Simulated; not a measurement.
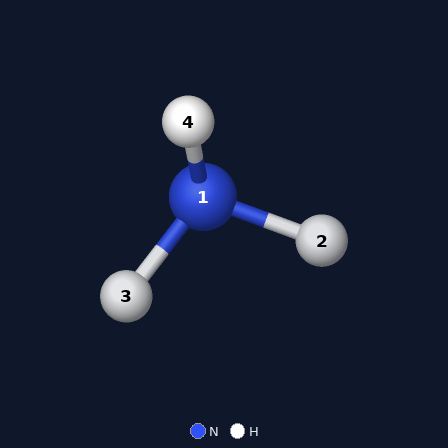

Numbered structure. The computed structure is the end point of a PBE0-D4/def2-TZVP optimisation.

Give these bond angles: H2–N1–H3.

| angle | degrees |
| --- | --- |
| H2–N1–H3 | 107.1 |

Run time: the PBE0-D4/def2-TZVP relaxation behind this (4 atoms in its input) took 0.75 s of wall time on 4 threads of Arm Neoverse V2. The host was shared, so the time is rough. The program was a development build.
